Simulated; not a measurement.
# Run report: CH₅ClGeO, geometry relaxation (part 3 of 3)

Continued. System: CH₅ClGeO. Method: RKS B3LYP/def2-SVP. The run did not end well. It belongs to a series of runs on one base structure; here: end point B relaxed.

Geometry of the input (Å):
```
Ge 0.1914  -0.1850  -0.8721
Cl 1.8828  0.3461  2.0539
H  2.2935  -0.1883  0.9012
C  -1.0252  1.4139  -0.7169
H  -2.0860  1.1465  -0.8620
H  -0.9074  1.8498  0.2919
H  -0.7477  2.1946  -1.4441
O  -0.9818  -1.4676  -0.4024
H  -1.8671  -1.1590  -0.1508
```

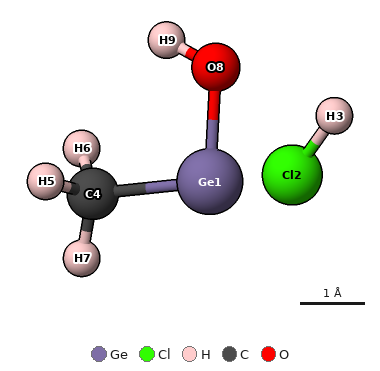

Fig. 1: The geometry at step 36 of the log (ball-and-stick view, seen at a tilt; atoms are numbered from 1 in the order of the input).

Trajectory as extended XYZ, continued:
```
9
Properties=species:S:1:pos:R:3:forces:R:3 step=22 energy=-72195.05456
Ge    0.1180   -0.1836   -1.0586    0.0131  -0.0272  -0.0381
Cl    1.8852    0.5566    1.6533    0.0579  -0.0985  -0.0422
H     2.5258   -0.4879    1.2324   -0.0613   0.0973   0.0428
C    -1.0795    1.4183   -0.7468   -0.0973   0.0804   0.0390
H    -2.0708    1.2430   -1.2101    0.0911   0.0060   0.0307
H    -1.2384    1.5743    0.3376    0.0076  -0.0086  -0.0853
H    -0.6595    2.3460   -1.1723   -0.0172  -0.0512   0.0352
O    -0.9564   -1.4301   -0.3155   -0.0132   0.0065   0.0341
H    -1.7721   -1.0857    0.0788    0.0192  -0.0049  -0.0162
9
Properties=species:S:1:pos:R:3:forces:R:3 step=23 energy=-72195.05137 accepted=F
Ge    0.1147   -0.1949   -1.0992   -0.0727   0.0496   0.1388
Cl    1.9043    0.5833    1.6295   -0.0059  -0.0148  -0.0321
H     2.4878   -0.4968    1.2281    0.0060  -0.0007   0.0153
C    -1.0742    1.4045   -0.7315    0.0397   0.0251  -0.0924
H    -2.0359    1.2265   -1.2444   -0.0524   0.0372  -0.0237
H    -1.2855    1.5380    0.3437    0.0430  -0.0607   0.0033
H    -0.6460    2.3401   -1.1213   -0.0021   0.0625  -0.0053
O    -0.9545   -1.4106   -0.3004   -0.0066  -0.0832  -0.0112
H    -1.7582   -1.0393    0.0943    0.0510  -0.0151   0.0072
9
Properties=species:S:1:pos:R:3:forces:R:3 step=24 energy=-72195.05621
Ge    0.1112   -0.1852   -1.0720    0.0263  -0.0050  -0.0103
Cl    1.8802    0.5574    1.6245    0.0002   0.0046  -0.0020
H     2.5239   -0.4959    1.2447   -0.0034  -0.0035   0.0015
C    -1.0821    1.4207   -0.7461    0.0003  -0.0022   0.0124
H    -2.0609    1.2522   -1.2301   -0.0118   0.0077  -0.0111
H    -1.2594    1.5614    0.3343   -0.0109  -0.0126   0.0096
H    -0.6529    2.3519   -1.1489    0.0059  -0.0039  -0.0081
O    -0.9442   -1.4289   -0.2963   -0.0191   0.0188  -0.0109
H    -1.7632   -1.0827    0.0886    0.0124  -0.0039   0.0188
9
Properties=species:S:1:pos:R:3:forces:R:3 step=25 energy=-72195.05792
Ge    0.1016   -0.1882   -1.1130   -0.0604   0.0121   0.0473
Cl    1.8732    0.5718    1.5622    0.0297  -0.0459  -0.0236
H     2.5006   -0.5203    1.2680   -0.0330   0.0437   0.0154
C    -1.0854    1.4169   -0.7449    0.0614  -0.0031   0.0028
H    -2.0339    1.2710   -1.2934   -0.0094   0.0363  -0.0006
H    -1.3236    1.5072    0.3302    0.0015  -0.0210  -0.0333
H    -0.6307    2.3628   -1.0827   -0.0274  -0.0189   0.0015
O    -0.9350   -1.4189   -0.2884   -0.0770   0.0616   0.0676
H    -1.7144   -1.0513    0.1606    0.1146  -0.0646  -0.0770
9
Properties=species:S:1:pos:R:3:forces:R:3 step=26 energy=-72195.05914
Ge    0.1007   -0.1873   -1.1136   -0.0498   0.0055   0.0384
Cl    1.8785    0.5853    1.5317    0.0475  -0.0774  -0.0227
H     2.4786   -0.5329    1.2756   -0.0495   0.0769   0.0205
C    -1.0863    1.4180   -0.7443    0.0505  -0.0107   0.0094
H    -2.0281    1.2843   -1.3083    0.0007   0.0353   0.0049
H    -1.3390    1.4945    0.3287   -0.0020  -0.0147  -0.0370
H    -0.6225    2.3664   -1.0632   -0.0300  -0.0298   0.0001
O    -0.9222   -1.4204   -0.2741   -0.0482   0.0594   0.0254
H    -1.7072   -1.0570    0.1662    0.0808  -0.0445  -0.0391
9
Properties=species:S:1:pos:R:3:forces:R:3 step=27 energy=-72195.06019
Ge    0.0962   -0.1850   -1.1229   -0.0388  -0.0152   0.0334
Cl    1.8904    0.6033    1.4976    0.0763  -0.1520  -0.0321
H     2.4381   -0.5530    1.2835   -0.0782   0.1499   0.0321
C    -1.0883    1.4192   -0.7454    0.0121  -0.0242   0.0139
H    -2.0196    1.3061   -1.3319    0.0141   0.0267   0.0130
H    -1.3632    1.4735    0.3235   -0.0011  -0.0016  -0.0384
H    -0.6129    2.3707   -1.0356   -0.0198  -0.0269   0.0012
O    -0.9032   -1.4214   -0.2576    0.0360   0.0493  -0.0377
H    -1.6851   -1.0625    0.1875   -0.0006  -0.0059   0.0145
9
Properties=species:S:1:pos:R:3:forces:R:3 step=28 energy=-72195.06109
Ge    0.0960   -0.1803   -1.1290   -0.0340  -0.0149   0.0070
Cl    1.9094    0.6142    1.4735    0.0643  -0.1514  -0.0230
H     2.4086   -0.5705    1.3009   -0.0690   0.1480   0.0251
C    -1.0917    1.4189   -0.7459    0.0079  -0.0222   0.0104
H    -2.0182    1.3143   -1.3411    0.0102   0.0139   0.0053
H    -1.3763    1.4640    0.3202   -0.0021   0.0022  -0.0162
H    -0.6135    2.3720   -1.0238   -0.0083  -0.0049  -0.0007
O    -0.8937   -1.4195   -0.2577    0.0394   0.0343  -0.0146
H    -1.6681   -1.0623    0.2014   -0.0084  -0.0050   0.0067
9
Properties=species:S:1:pos:R:3:forces:R:3 step=29 energy=-72195.06245
Ge    0.0916   -0.1702   -1.1542   -0.0199  -0.0105   0.0110
Cl    1.9199    0.6148    1.4510    0.0679  -0.1842  -0.0258
H     2.3560   -0.6008    1.3206   -0.0749   0.1796   0.0238
C    -1.0978    1.4212   -0.7509   -0.0113  -0.0109   0.0087
H    -2.0241    1.3254   -1.3480    0.0115   0.0058   0.0015
H    -1.3842    1.4547    0.3150    0.0033   0.0021  -0.0110
H    -0.6204    2.3774   -1.0183   -0.0021   0.0033  -0.0013
O    -0.8601   -1.4114   -0.2456    0.0130   0.0227  -0.0050
H    -1.6284   -1.0603    0.2291    0.0126  -0.0079  -0.0019
9
Properties=species:S:1:pos:R:3:forces:R:3 step=30 energy=-72195.05898 accepted=F
Ge    0.0907   -0.1406   -1.1981   -0.0302  -0.0324  -0.0154
Cl    1.9520    0.6146    1.3798    0.1416  -0.6829  -0.0027
H     2.2114   -0.6753    1.3789   -0.1572   0.6773   0.0006
C    -1.1116    1.4304   -0.7597   -0.0263   0.0095   0.0399
H    -2.0386    1.3391   -1.3569    0.0171  -0.0082   0.0012
H    -1.3969    1.4462    0.3072    0.0085   0.0071  -0.0213
H    -0.6440    2.3954   -1.0146    0.0009  -0.0064   0.0037
O    -0.7869   -1.3975   -0.2347    0.0589   0.0292   0.0149
H    -1.5236   -1.0614    0.2969   -0.0131   0.0068  -0.0210
9
Properties=species:S:1:pos:R:3:forces:R:3 step=31 energy=-72195.06450
Ge    0.0915   -0.1570   -1.1746    0.0206   0.0224  -0.0082
Cl    1.9320    0.6126    1.4203    0.0561  -0.1765  -0.0171
H     2.2812   -0.6347    1.3393   -0.0638   0.1722   0.0170
C    -1.1035    1.4251   -0.7539   -0.0190  -0.0045   0.0103
H    -2.0311    1.3296   -1.3489    0.0045   0.0060  -0.0012
H    -1.3867    1.4530    0.3130    0.0063  -0.0016  -0.0128
H    -0.6313    2.3848   -1.0188   -0.0022  -0.0014  -0.0026
O    -0.8146   -1.4011   -0.2277    0.0192  -0.0328  -0.0256
H    -1.5849   -1.0616    0.2500   -0.0218   0.0162   0.0402
9
Properties=species:S:1:pos:R:3:forces:R:3 step=32 energy=-72195.06609
Ge    0.0963   -0.1396   -1.1955   -0.0686  -0.0499   0.0061
Cl    1.9588    0.6115    1.3927    0.0465  -0.2587  -0.0133
H     2.1928   -0.6672    1.3641   -0.0621   0.2480   0.0118
C    -1.1108    1.4291   -0.7588    0.0113   0.0073   0.0227
H    -2.0393    1.3329   -1.3519    0.0054  -0.0097  -0.0015
H    -1.3900    1.4491    0.3091    0.0001   0.0037  -0.0071
H    -0.6452    2.3934   -1.0198   -0.0032  -0.0014   0.0037
O    -0.7873   -1.3992   -0.2377    0.0167   0.0918   0.0566
H    -1.5228   -1.0590    0.2966    0.0539  -0.0312  -0.0790
9
Properties=species:S:1:pos:R:3:forces:R:3 step=33 energy=-72195.06507 accepted=F
Ge    0.0998   -0.1169   -1.2263   -0.0173  -0.0316   0.0267
Cl    1.9991    0.6012    1.3351    0.0452  -0.7379   0.0415
H     2.0614   -0.7128    1.4098   -0.0710   0.7321  -0.0441
C    -1.1195    1.4342   -0.7610   -0.0084  -0.0061   0.0159
H    -2.0568    1.3264   -1.3384   -0.0013   0.0037  -0.0033
H    -1.3799    1.4489    0.3117    0.0069  -0.0003  -0.0113
H    -0.6715    2.4052   -1.0288   -0.0064  -0.0096  -0.0023
O    -0.7072   -1.3785   -0.2039   -0.0808   0.0884   0.0261
H    -1.4729   -1.0570    0.3005    0.1331  -0.0386  -0.0491
9
Properties=species:S:1:pos:R:3:forces:R:3 step=34 energy=-72195.07076
Ge    0.0946   -0.1315   -1.2168   -0.0213  -0.0069   0.0136
Cl    1.9662    0.6025    1.3794    0.0327  -0.2161  -0.0137
H     2.1235   -0.6868    1.3687   -0.0507   0.2051   0.0096
C    -1.1140    1.4303   -0.7607   -0.0018  -0.0037   0.0079
H    -2.0478    1.3304   -1.3449    0.0001   0.0016  -0.0019
H    -1.3822    1.4473    0.3100    0.0045  -0.0008  -0.0072
H    -0.6557    2.3971   -1.0251   -0.0043  -0.0012  -0.0017
O    -0.7429   -1.3859   -0.2148    0.0792   0.0026  -0.0410
H    -1.4892   -1.0526    0.3030   -0.0385   0.0194   0.0345
9
Properties=species:S:1:pos:R:3:forces:R:3 step=35 energy=-72195.07488
Ge    0.0988   -0.1192   -1.2260    0.0101   0.0086  -0.0325
Cl    1.9804    0.5904    1.3507    0.0216  -0.1761   0.0011
H     2.0545   -0.7047    1.3855   -0.0428   0.1677  -0.0013
C    -1.1185    1.4333   -0.7622   -0.0064  -0.0107   0.0143
H    -2.0546    1.3282   -1.3422    0.0024   0.0012   0.0006
H    -1.3807    1.4475    0.3098   -0.0004   0.0043  -0.0034
H    -0.6673    2.4029   -1.0284   -0.0036   0.0004  -0.0023
O    -0.7079   -1.3776   -0.2054    0.1010  -0.0272  -0.0473
H    -1.4522   -1.0498    0.3169   -0.0818   0.0318   0.0708
9
Properties=species:S:1:pos:R:3:forces:R:3 step=36 energy=-72195.08151
Ge    0.0994   -0.1075   -1.2544   -0.0012   0.0284   0.0027
Cl    2.0070    0.5766    1.3404   -0.0006  -0.2879  -0.0014
H     1.9463   -0.7227    1.3873   -0.0331   0.2742  -0.0083
C    -1.1233    1.4330   -0.7648   -0.0017  -0.0081  -0.0084
H    -2.0657    1.3238   -1.3337    0.0000   0.0043   0.0006
H    -1.3719    1.4439    0.3104    0.0074  -0.0030  -0.0047
H    -0.6816    2.4058   -1.0351   -0.0080   0.0046  -0.0028
O    -0.6566   -1.3617   -0.1890    0.0857  -0.0415  -0.0439
H    -1.4012   -1.0402    0.3377   -0.0486   0.0288   0.0661
9
Properties=species:S:1:pos:R:3:forces:R:3 step=37 energy=-72195.09139
Ge    0.1098   -0.0841   -1.2703    0.0252   0.0246  -0.0475
Cl    2.0448    0.5437    1.3010   -0.1055  -0.6000   0.0448
H     1.7826   -0.7399    1.3948    0.0550   0.5861  -0.0601
C    -1.1294    1.4387   -0.7684   -0.0136  -0.0256   0.0194
H    -2.0770    1.3171   -1.3266    0.0042   0.0005   0.0043
H    -1.3650    1.4463    0.3099   -0.0003   0.0071  -0.0053
H    -0.7044    2.4176   -1.0441   -0.0019  -0.0062  -0.0036
O    -0.5832   -1.3477   -0.1692    0.0384   0.0067   0.0168
H    -1.3257   -1.0409    0.3717   -0.0014   0.0067   0.0312
9
Properties=species:S:1:pos:R:3:forces:R:3 step=38 energy=-72195.10991
Ge    0.1262   -0.0663   -1.2911    0.0019   0.0692  -0.0329
Cl    2.0927    0.4955    1.2960   -0.2979  -0.7694   0.0398
H     1.5916   -0.7274    1.3523    0.2188   0.7447  -0.0742
C    -1.1322    1.4340   -0.7684    0.0027  -0.0115  -0.0081
H    -2.0858    1.2976   -1.3131    0.0049   0.0023   0.0005
H    -1.3530    1.4414    0.3130    0.0118  -0.0009  -0.0080
H    -0.7256    2.4185   -1.0525   -0.0129  -0.0034  -0.0030
O    -0.5056   -1.3187   -0.1377    0.0453  -0.0422   0.0611
H    -1.2557   -1.0236    0.4002    0.0255   0.0111   0.0249
9
Properties=species:S:1:pos:R:3:forces:R:3 step=39 energy=-72195.14581
Ge    0.1407   -0.0481   -1.2935    0.0714   0.1262  -0.1598
Cl    2.1100    0.4219    1.3045   -0.3354  -0.5707   0.0085
H     1.4141   -0.6994    1.2745    0.2467   0.5372  -0.0533
C    -1.1352    1.4367   -0.7727   -0.0117  -0.0499   0.0347
H    -2.0918    1.2836   -1.3075    0.0043  -0.0008   0.0021
H    -1.3447    1.4461    0.3109   -0.0028   0.0129  -0.0045
H    -0.7464    2.4258   -1.0656    0.0022  -0.0158  -0.0106
O    -0.4211   -1.2975   -0.0977    0.0208  -0.0415   0.1450
H    -1.1732   -1.0183    0.4458    0.0047   0.0023   0.0378
9
Properties=species:S:1:pos:R:3:forces:R:3 step=40 energy=-72195.19551
Ge    0.1406   -0.0276   -1.3325   -0.0512   0.0111   0.0398
Cl    2.0882    0.2973    1.4169   -0.0109  -0.0661  -0.0088
H     1.2897   -0.6928    1.1181   -0.0667   0.0297  -0.0258
C    -1.1541    1.4290   -0.7877    0.0482   0.0029  -0.0332
H    -2.1146    1.2681   -1.3126   -0.0187  -0.0349   0.0460
H    -1.3377    1.4477    0.3005   -0.0308  -0.0140  -0.0289
H    -0.7845    2.4203   -1.0962    0.0250   0.0143  -0.0105
O    -0.3251   -1.2447   -0.0385    0.1383   0.0617  -0.0199
H    -1.0499   -0.9463    0.5307   -0.0332  -0.0047   0.0412
9
Properties=species:S:1:pos:R:3:forces:R:3 step=41 energy=-72195.20840
Ge    0.1421   -0.0022   -1.3559    0.0262   0.0835  -0.0297
Cl    2.0887    0.2018    1.4767    0.1390   0.1428   0.0778
H     1.1750   -0.6434    1.0895   -0.1371  -0.1886  -0.1047
C    -1.1531    1.4388   -0.7909    0.0549   0.0155  -0.1239
H    -2.1368    1.2208   -1.2443   -0.0651  -0.0081  -0.0031
H    -1.2790    1.5124    0.2989   -0.0042  -0.0434   0.1190
H    -0.8284    2.4210   -1.1698   -0.0052   0.0204  -0.0328
O    -0.2594   -1.2180   -0.0437    0.0398  -0.0714   0.0983
H    -0.9968   -0.9804    0.5383   -0.0484   0.0492  -0.0009
9
Properties=species:S:1:pos:R:3:forces:R:3 step=42 energy=-72195.21137
Ge    0.1470    0.0256   -1.3733    0.0406   0.0747   0.0093
Cl    2.0464    0.1401    1.5764   -0.1442  -0.1858  -0.1223
H     1.1793   -0.7046    1.0284    0.1522   0.1757   0.1470
C    -1.1612    1.4508   -0.8095   -0.2042   0.1010   0.0339
H    -2.1722    1.1781   -1.1917    0.2128   0.0810   0.1021
H    -1.2230    1.5588    0.2945    0.0281  -0.0327  -0.2503
H    -0.8906    2.4309   -1.2507   -0.0747  -0.1762   0.0797
O    -0.2121   -1.1750   -0.0272   -0.1069  -0.0723   0.0602
H    -0.9611   -0.9538    0.5518    0.0963   0.0345  -0.0596
9
Properties=species:S:1:pos:R:3:forces:R:3 step=43 energy=-72195.21933
Ge    0.1601    0.0420   -1.3711    0.0101   0.0093   0.0211
Cl    2.0846    0.0947    1.5807   -0.1050  -0.1005  -0.0602
H     1.1733   -0.7087    1.0563    0.1265   0.0780   0.0533
C    -1.1722    1.4503   -0.8194   -0.0434   0.0087  -0.0239
H    -2.1735    1.1689   -1.1999    0.0217  -0.0046   0.0220
H    -1.2352    1.5485    0.2782    0.0072   0.0080  -0.0142
H    -0.9199    2.4329   -1.2516   -0.0034  -0.0210   0.0086
O    -0.2188   -1.1643   -0.0319    0.0548  -0.0097  -0.0093
H    -0.9459   -0.9133    0.5575   -0.0684   0.0318   0.0026
9
Properties=species:S:1:pos:R:3:forces:R:3 step=44 energy=-72195.22402
Ge    0.2057    0.0867   -1.3418    0.0122   0.0012  -0.0538
Cl    2.1094    0.0364    1.6112    0.0016  -0.0108   0.0044
H     1.1987   -0.7510    1.0824   -0.0048  -0.0082  -0.0068
C    -1.1850    1.4547   -0.8280    0.0304   0.0060  -0.0208
H    -2.1853    1.1088   -1.1493    0.0039  -0.0146   0.0148
H    -1.2037    1.6013    0.2658   -0.0153   0.0170   0.0071
H    -0.9927    2.4253   -1.3123   -0.0127   0.0047   0.0035
O    -0.2240   -1.1441   -0.0441   -0.0913   0.0988   0.1165
H    -0.9705   -0.8672    0.5148    0.0760  -0.0941  -0.0649
9
Properties=species:S:1:pos:R:3:forces:R:3 step=45 energy=-72195.22602
Ge    0.2353    0.1346   -1.3349    0.0136   0.0058   0.0028
Cl    2.1529   -0.0612    1.6754   -0.0415  -0.0298  -0.0177
H     1.2023   -0.7757    1.1100    0.0265   0.0136   0.0099
C    -1.1990    1.4679   -0.8411   -0.1291   0.0864  -0.0838
H    -2.2010    1.0437   -1.0792    0.2135   0.1102   0.0765
H    -1.1607    1.6823    0.2458   -0.0302  -0.0108  -0.1369
H    -1.0870    2.4205   -1.3973   -0.0432  -0.2011   0.1267
O    -0.2001   -1.1041   -0.0443   -0.0836   0.0980   0.0066
H    -0.9903   -0.8570    0.4644    0.0740  -0.0724   0.0158
9
Properties=species:S:1:pos:R:3:forces:R:3 step=46 energy=-72195.22964
Ge    0.2336    0.1399   -1.3367    0.0056  -0.0004   0.0115
Cl    2.1376   -0.0718    1.6849   -0.0084  -0.0196  -0.0040
H     1.2041   -0.7902    1.0956    0.0127   0.0145   0.0114
C    -1.2015    1.4714   -0.8450   -0.0474   0.0197  -0.0566
H    -2.1992    1.0479   -1.0774    0.0689   0.0286   0.0325
H    -1.1666    1.6929    0.2372   -0.0060  -0.0013  -0.0265
H    -1.0956    2.4178   -1.4031   -0.0074  -0.0666   0.0391
O    -0.1911   -1.0989   -0.0419   -0.0105   0.0576  -0.0460
H    -0.9688   -0.8581    0.4852   -0.0075  -0.0325   0.0386
9
Properties=species:S:1:pos:R:3:forces:R:3 step=47 energy=-72195.23150
Ge    0.2480    0.1681   -1.3307   -0.0444   0.0036   0.0243
Cl    2.1614   -0.1316    1.7143    0.0149   0.0019   0.0097
H     1.2145   -0.8048    1.0967   -0.0105  -0.0128   0.0007
C    -1.2141    1.4742   -0.8568    0.0027   0.0398  -0.0470
H    -2.2044    1.0281   -1.0677    0.0218  -0.0019   0.0099
H    -1.1721    1.7159    0.2205   -0.0003   0.0031  -0.0084
H    -1.1321    2.4113   -1.4308   -0.0129  -0.0102   0.0142
O    -0.1860   -1.0684   -0.0413    0.0194  -0.0136   0.0125
H    -0.9627   -0.8416    0.4945    0.0094  -0.0099  -0.0160
9
Properties=species:S:1:pos:R:3:forces:R:3 step=48 energy=-72195.23394
Ge    0.2633    0.2268   -1.3125   -0.0225   0.0313  -0.0257
Cl    2.2156   -0.2589    1.7865   -0.0802  -0.0550  -0.0527
H     1.2468   -0.8534    1.1161    0.0746   0.0429   0.0492
C    -1.2457    1.4972   -0.8870   -0.0360   0.0044   0.0008
H    -2.2211    0.9953   -1.0388    0.0515   0.0314   0.0173
H    -1.1802    1.7949    0.1763   -0.0217   0.0071  -0.0325
H    -1.2246    2.4088   -1.5082    0.0136  -0.0671   0.0320
O    -0.1573   -1.0227   -0.0361   -0.0241  -0.0042   0.0767
H    -0.9443   -0.8371    0.5025    0.0448   0.0091  -0.0652
9
Properties=species:S:1:pos:R:3:forces:R:3 step=49 energy=-72195.23525
Ge    0.2715    0.2655   -1.3133   -0.0419   0.0360   0.0278
Cl    2.2476   -0.3480    1.8363   -0.1020  -0.0658  -0.0707
H     1.2668   -0.8835    1.1332    0.0940   0.0601   0.0602
C    -1.2663    1.5064   -0.9009   -0.0620   0.0271  -0.0214
H    -2.2317    0.9719   -1.0096    0.0867   0.0629   0.0151
H    -1.1865    1.8497    0.1492   -0.0147  -0.0166  -0.0753
H    -1.2820    2.3936   -1.5589    0.0013  -0.0948   0.0666
O    -0.1316   -0.9814   -0.0305   -0.0469  -0.0361   0.0718
H    -0.9351   -0.8232    0.4932    0.0855   0.0273  -0.0740
9
Properties=species:S:1:pos:R:3:forces:R:3 step=50 energy=-72195.23700
Ge    0.2772    0.2927   -1.3044   -0.0301   0.0296   0.0065
Cl    2.2713   -0.4201    1.8658   -0.1169  -0.0595  -0.0854
H     1.2796   -0.8980    1.1353    0.1112   0.0461   0.0772
C    -1.2832    1.5110   -0.9116   -0.0594   0.0281  -0.0128
H    -2.2406    0.9603   -1.0062    0.0828   0.0563   0.0128
H    -1.2076    1.8804    0.1302   -0.0119  -0.0215  -0.0770
H    -1.3134    2.3827   -1.5892    0.0007  -0.0827   0.0667
O    -0.1148   -0.9585   -0.0232   -0.0071  -0.0120   0.0530
H    -0.9159   -0.7996    0.5019    0.0308   0.0156  -0.0409
```

What the run reported:

- outcome: not converged
- hardware: 2 threads of Arm Neoverse V2, 24 GiB of memory available, shared host
- wall time: 2.2 min (CPU time 4.2 min)
- peak memory: 0.23 GiB

What went wrong:

The run did not converge: “geometry relaxation did not converge after 50 steps: max|allowed force component| = 1.17e-1 eV/Å (threshold 3.0e-2). Raise `relax.max_steps` over both its present limit and 50, loosen `relax.f_tol`, or start from a geometry closer to equilibrium …” Its last values aren't those of a finished run.
